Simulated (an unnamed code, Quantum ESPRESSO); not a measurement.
# Charging blue phosphorene, 2 layers, AB stacking, part 3 of 4

Wanted: the capacitance of blue phosphorene, 2 layers, AB stacking by the effective screening medium.

Quantum ESPRESSO 7.5; plane-wave DFT, PBE, GBRV ultrasoft pseudopotentials; geometry by the unnamed code with PAW datasets.

So far. Step 3 (Ground state: charge -0.028 e): Gauss's law asks for a slope of 180.95 q/A = -0.551 eV/Å in the gap; the run gives -0.552. Step 4 (SCF with pw.x: charge -0.014 e): The electrode's potential over the Fermi level goes from 1.282 to 2.902 eV, the far face's from 4.543 to 4.557 eV.

**5. Ground state**

q2.in

```
&control
  prefix = 'q2'
  outdir = './out'
  pseudo_dir = './pseudo'
  calculation = 'scf'
  tprnfor = .true.
/
&system
  ibrav = 0
  nat = 4
  ntyp = 1
  ecutwfc = 40
  ecutrho = 200
  occupations = 'smearing'
  smearing = 'fd'
  degauss = 0.004
  assume_isolated = 'esm'
  esm_bc = 'bc3'
  tot_charge = 0.0
/
&electrons
  conv_thr = 1e-08
  mixing_beta = 0.4
  electron_maxstep = 120
  mixing_mode = 'local-TF'
  startingpot = 'file'
/
ATOMIC_SPECIES
  P   30.9738  p_pbe_v1.5.uspp.F.UPF
CELL_PARAMETERS angstrom
  3.25757141698350 -0.00000000000000 -0.00000000000000
  -1.62878570849175 2.82113960174978 0.00000000000000
  -0.00000000000000 -0.00000000000000 21.78000000000000
ATOMIC_POSITIONS crystal
  P   0.666666666667 0.333333333333 -0.087647134746
  P   0.333333333333 0.666666666667 -0.030578729170
  P   -0.000000000000 -0.000000000000 0.122406096520
  P   0.666666666667 0.333333333333 0.179474499300
K_POINTS automatic
  24 24 1 0 0 0
```

On the command line:

```bash
$ cp -r out/q1.save out/q2.save
$ OMP_NUM_THREADS=1 mpirun -n 4 pw.x -nk 4 -in q2.in > q2.out
```

Output:

```text
[banner, memory and clock lines left out]
Program PWSCF v.7.5 starts
[...]
Message from routine setup:
[...]
number of electrons       =        20.00
     number of Kohn-Sham states=           14
     kinetic-energy cutoff     =      40.0000  Ry
     charge density cutoff     =     200.0000  Ry
[...]
number of k points=    61  Fermi-Dirac smearing, width (Ry)=  0.0040
[...]
Dense  grid:    64475 G-vectors     FFT dimensions: (  27,  27, 192)
[...]
The initial density is read from file :
[...]
negative rho (up, down):  1.797E-04 0.000E+00
     Starting wfcs are   16 randomized atomic wfcs
[...]
negative rho (up, down):  1.219E-04 0.000E+00
[...]
estimated scf accuracy    <       0.01117213 Ry
[...]
negative rho (up, down):  9.697E-05 0.000E+00
[...]
estimated scf accuracy    <       0.00756828 Ry
[...]
negative rho (up, down):  1.212E-04 0.000E+00
[...]
estimated scf accuracy    <       0.00135489 Ry
[...]
negative rho (up, down):  8.344E-05 0.000E+00
[...]
estimated scf accuracy    <       0.00061403 Ry
[...]
negative rho (up, down):  1.825E-05 0.000E+00
[...]
estimated scf accuracy    <       0.00041915 Ry
[...]
negative rho (up, down):  1.984E-05 0.000E+00
[...]
estimated scf accuracy    <       0.00008083 Ry
[...]
negative rho (up, down):  4.243E-05 0.000E+00
[...]
estimated scf accuracy    <       0.00008528 Ry
[...]
negative rho (up, down):  1.540E-04 0.000E+00
[...]
estimated scf accuracy    <       0.00006314 Ry
[...]
negative rho (up, down):  1.494E-04 0.000E+00
[...]
estimated scf accuracy    <       0.00000598 Ry
[...]
negative rho (up, down):  1.353E-04 0.000E+00
[...]
estimated scf accuracy    <       0.00003996 Ry
[...]
negative rho (up, down):  1.575E-04 0.000E+00
[...]
estimated scf accuracy    <       0.00000914 Ry
[...]
negative rho (up, down):  1.669E-04 0.000E+00
[...]
estimated scf accuracy    <       0.00000140 Ry
[...]
negative rho (up, down):  1.537E-04 0.000E+00
[...]
estimated scf accuracy    <       0.00000084 Ry
[...]
negative rho (up, down):  1.814E-04 0.000E+00
[...]
estimated scf accuracy    <       0.00000015 Ry
[...]
negative rho (up, down):  1.909E-04 0.000E+00
[...]
estimated scf accuracy    <       0.00000049 Ry
[...]
negative rho (up, down):  1.922E-04 0.000E+00
[...]
estimated scf accuracy    <       0.00000004 Ry
[...]
negative rho (up, down):  1.970E-04 0.000E+00
[...]
estimated scf accuracy    <       0.00000009 Ry
[...]
negative rho (up, down):  1.967E-04 0.000E+00
[...]
estimated scf accuracy    <       0.00000004 Ry
[...]
negative rho (up, down):  1.867E-04 0.000E+00
[...]
the Fermi energy is    -4.9882 ev
!    total energy              =     -62.06008877 Ry
     estimated scf accuracy    <          5.3E-09 Ry
     smearing contrib. (-TS)   =      -0.00000024 Ry
     internal energy E=F+TS    =     -62.06008854 Ry
[...]
one-electron contribution =   -4909.23332349 Ry
     hartree contribution      =    2455.41146899 Ry
     xc contribution           =     -23.58442457 Ry
     ewald contribution        =    2415.34619054 Ry
     convergence has been achieved in  19 iterations
     negative rho (up, down):  1.867E-04 0.000E+00
[...]
Total force =     0.005789     Total SCF correction =     0.000088
[...]
```

This step gave:

| Property | Result |
| --- | --- |
| Fermi energy | -4.988 eV |
| vacuum line at the lower end of the cell, over the Fermi level | 4.988 eV |
| vacuum line at the upper end of the cell, over the Fermi level | 4.988 eV |

The run needed 19 iterations to bring the estimated error under 1e-08 Ry.

The electrode's potential over the Fermi level goes from 2.902 to 4.988 eV, the far face's from 4.557 to 4.988 eV. The neutral sheet has a gap, in which the smearing places the Fermi level.

**6. SCF with pw.x: charge 0.014 e**

q3.in, as its differences from the input of step 5:

```diff
@@ -1,3 +1,3 @@
 &control
-  prefix = 'q2'
+  prefix = 'q3'
   outdir = './out'
@@ -18,3 +18,3 @@
   esm_bc = 'bc3'
-  tot_charge = 0.0
+  tot_charge = 0.014
 /
```

On the command line:

```bash
$ cp -r out/q2.save out/q3.save
$ OMP_NUM_THREADS=1 mpirun -n 4 pw.x -nk 4 -in q3.in > q3.out
```

Output:

```text
[banner, memory and clock lines left out]
Program PWSCF v.7.5 starts
[...]
Message from routine setup:
[...]
number of electrons       =        19.99
     number of Kohn-Sham states=           14
     kinetic-energy cutoff     =      40.0000  Ry
     charge density cutoff     =     200.0000  Ry
[...]
number of k points=    61  Fermi-Dirac smearing, width (Ry)=  0.0040
[...]
Dense  grid:    64475 G-vectors     FFT dimensions: (  27,  27, 192)
[...]
The initial density is read from file :
[...]
negative rho (up, down):  1.866E-04 0.000E+00
     Starting wfcs are   16 randomized atomic wfcs
[...]
negative rho (up, down):  1.219E-04 0.000E+00
[...]
estimated scf accuracy    <       0.01153104 Ry
[...]
negative rho (up, down):  8.819E-05 0.000E+00
[...]
estimated scf accuracy    <       0.00786051 Ry
[...]
negative rho (up, down):  1.019E-04 0.000E+00
[...]
estimated scf accuracy    <       0.00137607 Ry
[...]
negative rho (up, down):  7.075E-05 0.000E+00
[...]
estimated scf accuracy    <       0.00055342 Ry
[...]
negative rho (up, down):  2.739E-05 0.000E+00
[...]
estimated scf accuracy    <       0.00034245 Ry
[...]
negative rho (up, down):  1.909E-05 0.000E+00
[...]
estimated scf accuracy    <       0.00012445 Ry
[...]
negative rho (up, down):  3.107E-05 0.000E+00
[...]
estimated scf accuracy    <       0.00017924 Ry
[...]
negative rho (up, down):  1.063E-04 0.000E+00
[...]
estimated scf accuracy    <       0.00010088 Ry
[...]
negative rho (up, down):  2.500E-04 0.000E+00
[...]
estimated scf accuracy    <       0.00001733 Ry
[...]
negative rho (up, down):  1.761E-04 0.000E+00
[...]
estimated scf accuracy    <       0.00017838 Ry
[...]
negative rho (up, down):  1.165E-04 0.000E+00
[...]
estimated scf accuracy    <       0.00005128 Ry
[...]
negative rho (up, down):  1.571E-04 0.000E+00
[...]
estimated scf accuracy    <       0.00000380 Ry
[...]
negative rho (up, down):  1.445E-04 0.000E+00
[...]
estimated scf accuracy    <       0.00000093 Ry
[...]
negative rho (up, down):  1.689E-04 0.000E+00
[...]
estimated scf accuracy    <       0.00000126 Ry
[...]
negative rho (up, down):  1.903E-04 0.000E+00
[...]
estimated scf accuracy    <       0.00000015 Ry
[...]
negative rho (up, down):  1.852E-04 0.000E+00
[...]
estimated scf accuracy    <       0.00000032 Ry
[...]
negative rho (up, down):  1.928E-04 0.000E+00
[...]
estimated scf accuracy    <       0.00000005 Ry
[...]
negative rho (up, down):  1.968E-04 0.000E+00
[...]
estimated scf accuracy    <       0.00000001 Ry
[...]
negative rho (up, down):  1.968E-04 0.000E+00
[...]
estimated scf accuracy    <       0.00000001 Ry
[...]
negative rho (up, down):  1.926E-04 0.000E+00
[...]
the Fermi energy is    -7.0681 ev
!    total energy              =     -62.05369754 Ry
     estimated scf accuracy    <          9.4E-09 Ry
     smearing contrib. (-TS)   =      -0.00025297 Ry
     internal energy E=F+TS    =     -62.05344457 Ry
[...]
one-electron contribution =   -4906.85199020 Ry
     hartree contribution      =    2453.02926047 Ry
     xc contribution           =     -23.57690538 Ry
     ewald contribution        =    2415.34619054 Ry
     convergence has been achieved in  20 iterations
     negative rho (up, down):  1.926E-04 0.000E+00
[...]
Total force =     0.005433     Total SCF correction =     0.000309
[...]
```

Numbers from this step:

| Item | Value |
| --- | --- |
| Fermi energy | -7.068 eV |
| vacuum line at the lower end of the cell, over the Fermi level | 5.388 eV |
| slope of the potential above | 0.2760 eV/Å |
| vacuum line at the upper end of the cell, over the Fermi level | 7.068 eV |

The electrode's potential over the Fermi level goes from 4.988 to 7.068 eV, the far face's from 4.988 to 5.388 eV. The neutral sheet has a gap, in which the smearing places the Fermi level.

**7. Ground state: charge 0.028 e**

q4.in, as its differences from the input of step 6:

```diff
@@ -1,3 +1,3 @@
 &control
-  prefix = 'q3'
+  prefix = 'q4'
   outdir = './out'
@@ -18,3 +18,3 @@
   esm_bc = 'bc3'
-  tot_charge = 0.014
+  tot_charge = 0.028
 /
```

On the command line:

```bash
$ cp -r out/q3.save out/q4.save
$ OMP_NUM_THREADS=1 mpirun -n 4 pw.x -nk 4 -in q4.in > q4.out
```

Output:

```text
[banner, memory and clock lines left out]
Program PWSCF v.7.5 starts
[...]
Message from routine setup:
[...]
number of electrons       =        19.97
     number of Kohn-Sham states=           14
     kinetic-energy cutoff     =      40.0000  Ry
     charge density cutoff     =     200.0000  Ry
[...]
number of k points=    61  Fermi-Dirac smearing, width (Ry)=  0.0040
[...]
Dense  grid:    64475 G-vectors     FFT dimensions: (  27,  27, 192)
[...]
The initial density is read from file :
[...]
negative rho (up, down):  1.925E-04 0.000E+00
     Starting wfcs are   16 randomized atomic wfcs
[...]
negative rho (up, down):  1.248E-04 0.000E+00
[...]
estimated scf accuracy    <       0.01232213 Ry
[...]
negative rho (up, down):  1.043E-04 0.000E+00
[...]
estimated scf accuracy    <       0.00845877 Ry
[...]
negative rho (up, down):  1.207E-04 0.000E+00
[...]
estimated scf accuracy    <       0.00147445 Ry
[...]
negative rho (up, down):  7.699E-05 0.000E+00
[...]
estimated scf accuracy    <       0.00061777 Ry
[...]
negative rho (up, down):  3.017E-05 0.000E+00
[...]
estimated scf accuracy    <       0.00034944 Ry
[...]
negative rho (up, down):  2.991E-05 0.000E+00
[...]
estimated scf accuracy    <       0.00013790 Ry
[...]
negative rho (up, down):  2.629E-05 0.000E+00
[...]
estimated scf accuracy    <       0.00022324 Ry
[...]
negative rho (up, down):  7.308E-05 0.000E+00
[...]
estimated scf accuracy    <       0.00018800 Ry
[...]
negative rho (up, down):  1.453E-04 0.000E+00
[...]
estimated scf accuracy    <       0.00001860 Ry
[...]
negative rho (up, down):  1.547E-04 0.000E+00
[...]
estimated scf accuracy    <       0.00005047 Ry
[...]
negative rho (up, down):  1.912E-04 0.000E+00
[...]
estimated scf accuracy    <       0.00003486 Ry
[...]
negative rho (up, down):  1.711E-04 0.000E+00
[...]
estimated scf accuracy    <       0.00000784 Ry
[...]
negative rho (up, down):  1.645E-04 0.000E+00
[...]
estimated scf accuracy    <       0.00000153 Ry
[...]
negative rho (up, down):  1.522E-04 0.000E+00
[...]
estimated scf accuracy    <       0.00000105 Ry
[...]
negative rho (up, down):  1.569E-04 0.000E+00
[...]
estimated scf accuracy    <       0.00000141 Ry
[...]
negative rho (up, down):  1.476E-04 0.000E+00
[...]
estimated scf accuracy    <       0.00000152 Ry
[...]
negative rho (up, down):  1.606E-04 0.000E+00
[...]
estimated scf accuracy    <       0.00000071 Ry
[...]
negative rho (up, down):  1.296E-04 0.000E+00
[...]
estimated scf accuracy    <       0.00000574 Ry
[...]
negative rho (up, down):  1.643E-04 0.000E+00
[...]
estimated scf accuracy    <       0.00000826 Ry
[...]
negative rho (up, down):  1.549E-04 0.000E+00
[...]
estimated scf accuracy    <       0.00001038 Ry
[...]
negative rho (up, down):  1.616E-04 0.000E+00
[...]
estimated scf accuracy    <       0.00001174 Ry
[...]
negative rho (up, down):  1.908E-04 0.000E+00
[...]
estimated scf accuracy    <       0.00000867 Ry
[...]
negative rho (up, down):  1.696E-04 0.000E+00
[...]
estimated scf accuracy    <       0.00000372 Ry
[...]
negative rho (up, down):  1.806E-04 0.000E+00
[...]
estimated scf accuracy    <       0.00000028 Ry
[...]
negative rho (up, down):  1.862E-04 0.000E+00
[...]
estimated scf accuracy    <       0.00000002 Ry
[...]
negative rho (up, down):  1.893E-04 0.000E+00
[...]
estimated scf accuracy    <       0.00000003 Ry
[...]
negative rho (up, down):  1.975E-04 0.000E+00
[...]
the Fermi energy is    -8.7155 ev
!    total energy              =     -62.04557455 Ry
     estimated scf accuracy    <          9.0E-09 Ry
     smearing contrib. (-TS)   =      -0.00042716 Ry
     internal energy E=F+TS    =     -62.04514739 Ry
[...]
one-electron contribution =   -4904.47531381 Ry
     hartree contribution      =    2450.65315792 Ry
     xc contribution           =     -23.56918204 Ry
     ewald contribution        =    2415.34619054 Ry
     convergence has been achieved in  27 iterations
     negative rho (up, down):  1.975E-04 0.000E+00
[...]
Total force =     0.005199     Total SCF correction =     0.000258
[...]
```

This step gave:

```
Fermi energy                                                   : -8.716 eV
vacuum line at the lower end of the cell, over the Fermi level : 5.369 eV
slope of the potential above                                   : 0.5521 eV/Å
vacuum line at the upper end of the cell, over the Fermi level : 8.715 eV
```

The electrode's potential over the Fermi level goes from 7.068 to 8.715 eV, the far face's from 5.388 to 5.369 eV.

**8. Self-consistent run: charge 0.0559 e**

q5.in, as its differences from the input of step 7:

```diff
@@ -1,3 +1,3 @@
 &control
-  prefix = 'q4'
+  prefix = 'q5'
   outdir = './out'
@@ -18,3 +18,3 @@
   esm_bc = 'bc3'
-  tot_charge = 0.028
+  tot_charge = 0.0559
 /
```

On the command line:

```bash
$ cp -r out/q4.save out/q5.save
$ OMP_NUM_THREADS=1 mpirun -n 4 pw.x -nk 4 -in q5.in > q5.out
```

Output:

```text
[banner, memory and clock lines left out]
Program PWSCF v.7.5 starts
[...]
Message from routine setup:
[...]
number of electrons       =        19.94
     number of Kohn-Sham states=           14
     kinetic-energy cutoff     =      40.0000  Ry
     charge density cutoff     =     200.0000  Ry
[...]
number of k points=    61  Fermi-Dirac smearing, width (Ry)=  0.0040
[...]
Dense  grid:    64475 G-vectors     FFT dimensions: (  27,  27, 192)
[...]
The initial density is read from file :
[...]
negative rho (up, down):  1.972E-04 0.000E+00
     Starting wfcs are   16 randomized atomic wfcs
[...]
negative rho (up, down):  1.028E-04 0.000E+00
[...]
estimated scf accuracy    <       0.05886558 Ry
[...]
negative rho (up, down):  2.805E-04 0.000E+00
[...]
estimated scf accuracy    <       0.04013947 Ry
[...]
negative rho (up, down):  3.267E-04 0.000E+00
[...]
estimated scf accuracy    <       0.00679405 Ry
[...]
negative rho (up, down):  1.552E-04 0.000E+00
[...]
estimated scf accuracy    <       0.01484522 Ry
[...]
negative rho (up, down):  4.229E-04 0.000E+00
[...]
estimated scf accuracy    <       0.00865249 Ry
[...]
negative rho (up, down):  3.083E-05 0.000E+00
[...]
estimated scf accuracy    <       0.06876986 Ry
[...]
negative rho (up, down):  3.069E-05 0.000E+00
[...]
estimated scf accuracy    <       0.07054131 Ry
[...]
negative rho (up, down):  5.879E-06 0.000E+00
[...]
estimated scf accuracy    <       0.07131638 Ry
[...]
negative rho (up, down):  1.706E-03 0.000E+00
[...]
estimated scf accuracy    <       0.08265536 Ry
[...]
negative rho (up, down):  3.281E-03 0.000E+00
[...]
estimated scf accuracy    <       0.08274564 Ry
[...]
negative rho (up, down):  3.993E-03 0.000E+00
[...]
estimated scf accuracy    <       0.08591007 Ry
[...]
negative rho (up, down):  7.987E-03 0.000E+00
[...]
estimated scf accuracy    <       0.08783089 Ry
[...]
negative rho (up, down):  8.059E-03 0.000E+00
[...]
estimated scf accuracy    <       0.06978657 Ry
[...]
negative rho (up, down):  8.745E-03 0.000E+00
[...]
estimated scf accuracy    <       0.06665089 Ry
[...]
negative rho (up, down):  6.446E-03 0.000E+00
[...]
estimated scf accuracy    <       0.05712186 Ry
[...]
negative rho (up, down):  1.616E-02 0.000E+00
[...]
estimated scf accuracy    <       0.06391052 Ry
[...]
negative rho (up, down):  2.730E-03 0.000E+00
[...]
estimated scf accuracy    <       0.17270151 Ry
[...]
negative rho (up, down):  3.946E-03 0.000E+00
[...]
estimated scf accuracy    <       0.00270594 Ry
[...]
negative rho (up, down):  9.668E-04 0.000E+00
[...]
estimated scf accuracy    <       0.00045501 Ry
[...]
negative rho (up, down):  7.626E-04 0.000E+00
[...]
estimated scf accuracy    <       0.00278279 Ry
[...]
negative rho (up, down):  2.329E-04 0.000E+00
[...]
estimated scf accuracy    <       0.00109832 Ry
[...]
negative rho (up, down):  5.035E-04 0.000E+00
[...]
estimated scf accuracy    <       0.00227671 Ry
[...]
negative rho (up, down):  2.560E-04 0.000E+00
[...]
estimated scf accuracy    <       0.00014517 Ry
[...]
negative rho (up, down):  3.531E-04 0.000E+00
[...]
estimated scf accuracy    <       0.00001302 Ry
[...]
negative rho (up, down):  3.107E-04 0.000E+00
[...]
estimated scf accuracy    <       0.00002336 Ry
[...]
negative rho (up, down):  2.785E-04 0.000E+00
[...]
estimated scf accuracy    <       0.00001113 Ry
[...]
negative rho (up, down):  2.483E-04 0.000E+00
[...]
estimated scf accuracy    <       0.00005741 Ry
[...]
negative rho (up, down):  2.500E-04 0.000E+00
[...]
estimated scf accuracy    <       0.00002217 Ry
[...]
negative rho (up, down):  2.469E-04 0.000E+00
[...]
estimated scf accuracy    <       0.00000064 Ry
[...]
negative rho (up, down):  2.441E-04 0.000E+00
[...]
estimated scf accuracy    <       0.00000105 Ry
[...]
negative rho (up, down):  2.267E-04 0.000E+00
[...]
estimated scf accuracy    <       0.00000070 Ry
[...]
negative rho (up, down):  2.032E-04 0.000E+00
[...]
estimated scf accuracy    <       0.00000122 Ry
[...]
negative rho (up, down):  2.014E-04 0.000E+00
[...]
estimated scf accuracy    <       0.00000068 Ry
[...]
negative rho (up, down):  2.001E-04 0.000E+00
[...]
estimated scf accuracy    <       0.00000146 Ry
[...]
negative rho (up, down):  1.965E-04 0.000E+00
[...]
estimated scf accuracy    <       0.00000032 Ry
[...]
negative rho (up, down):  2.055E-04 0.000E+00
[...]
the Fermi energy is   -11.9624 ev
!    total energy              =     -62.02437203 Ry
     estimated scf accuracy    <          6.9E-09 Ry
     smearing contrib. (-TS)   =      -0.00069383 Ry
     internal energy E=F+TS    =     -62.02367819 Ry
[...]
one-electron contribution =   -4899.70803369 Ry
     hartree contribution      =    2445.89141983 Ry
     xc contribution           =     -23.55325488 Ry
     ewald contribution        =    2415.34619054 Ry
     convergence has been achieved in  36 iterations
     negative rho (up, down):  2.055E-04 0.000E+00
[...]
Total force =     0.005198     Total SCF correction =     0.000087
[...]
```

Numbers from this step:

- Fermi energy: -11.96 eV
- vacuum line at the lower end of the cell, over the Fermi level: 5.289 eV
- slope of the potential above: 1.102 eV/Å
- vacuum line at the upper end of the cell, over the Fermi level: 11.96 eV

The electrode's potential over the Fermi level goes from 8.715 to 11.962 eV, the far face's from 5.369 to 5.289 eV.

Gauss's law asks for a slope of 180.95 q/A = 1.101 eV/Å in the gap; the run gives 1.102.

Each curve counts from the Fermi level of its own run.

The potential energy (potential at -0.028 e) oscillates, so the rows of the table below give means over windows of 2.27 Å about each position, cut where the curve ends. Its maxima inside the range that stand out by 2 % of the span (Å: eV): -1.2: -10.2, 1.0: 3.62, 3.3: -10.3, 5.9: 3.80. Its minima: -1.8: -14.7, -0.7: -14.8, 2.7: -14.9, 3.9: -15.0.

The runs together. Potential energy against z; means over each step:

```csv
z (Å),potential at -0.028 e (eV),potential at -0.014 e (eV),potential at 0 e (eV),potential at 0.014 e (eV),potential at 0.028 e (eV),potential at 0.0559 e (eV)
-9.76,4.54,4.56,4.99,5.39,5.37,5.29
-7.49,4.54,4.56,4.99,5.39,5.37,5.29
-5.22,4.53,4.54,4.97,5.37,5.35,5.27
-2.95,-1.55,-1.54,-1.11,-0.707,-0.723,-0.797
-0.68,-9.04,-9.02,-8.59,-8.18,-8.19,-8.25
1.59,-1.66,-1.60,-1.11,-0.639,-0.594,-0.573
3.86,-9.43,-9.36,-8.84,-8.32,-8.25,-8.16
6.13,3.50,3.84,4.64,5.44,5.80,6.47
8.40,2.65,3.59,4.99,6.38,7.35,9.23
10.67,1.68,3.10,4.99,6.87,8.31,11.2
```

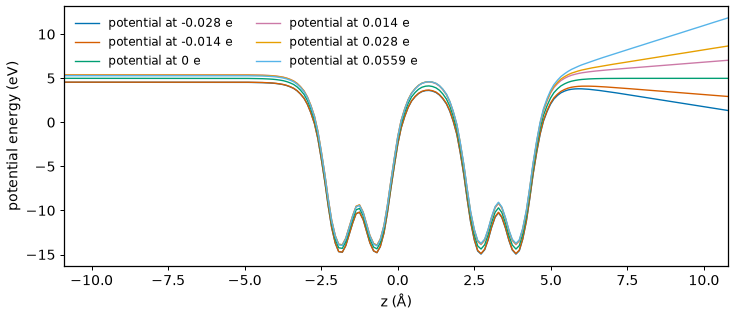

Potential energy against z.

(Continued in part 4 of 4.)

[Logs are printed without paths, hosts, clocks, repeated set-up lines and the standing remarks that a program may print on its own settings, such as how far it seeks lower states.]

[Hosts, paths, dates, database ids (printed as entryN), source tags and the programs' standing remarks are cut or masked in the printed files.]

[Maps of the electrostatic potential energy from the unnamed code leave out the sawtooth potential of an applied field or a dipole correction, so their vacuum need not be flat; planar profiles and work functions include it.]
